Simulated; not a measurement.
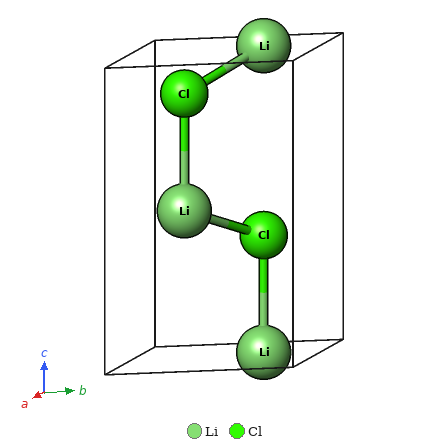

System: LiCl, space group P6_3mc (No. 186) (cell built by us, not taken from a database). The picture shows the cell.

Structure:
```
CELL_PARAMETERS angstrom
3.87959 0.00000 0.00000
-1.93979 3.35982 0.00000
0.00000 0.00000 6.17596
ATOMIC_POSITIONS crystal
Li 0.33333 0.66667 0.99637
Li 0.66667 0.33333 0.49637
Cl 0.33333 0.66667 0.37863
Cl 0.66667 0.33333 0.87863
```

Calculation: Born effective charges by linear response at the zone centre, in units of the proton charge, Cartesian axes of the given cell; DFT, PBEsol, plane waves, PAW. Level: PBEsol, no spin polarisation.

periodic directions 3; potentials PAW; wave cutoff 420 eV; k mesh 6×6×4.

What does the calculation give for the mean Born effective charge of each atom? The cases: Li 1; Li 2; Cl 1; Cl 2.

All are equal in size, 1.01 e, and the charges add up to 0.00 e. The diagonal components of each atom differ by at most 0.02 e. The Born charge xx, in e, is 1.008 for Li 1, 1.008 for Li 2, −1.008 for Cl 1 and −1.008 for Cl 2. The Born charge zz, in e, is 1.029 for Li 1, 1.029 for Li 2, −1.029 for Cl 1 and −1.029 for Cl 2.

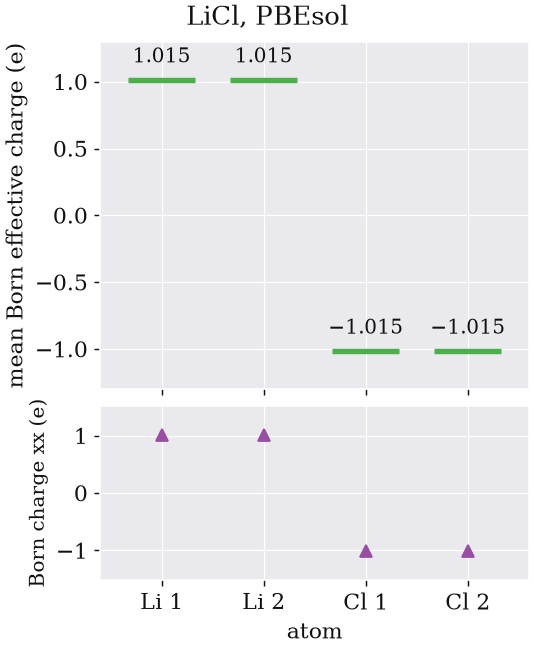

Run time: the PBEsol phonon run behind this took 23 s of wall time on 2 threads of Intel Xeon Platinum 8259CL (Skylake/Cascade Lake), with a peak memory of 0.6 GiB. Command: `dft run input.yaml --threads 2 --pin off --max-ram 2211MiB --backend cpu --events-out ev --progress --plain --runs-dir out`. The host was shared with other jobs. The program was a development build.
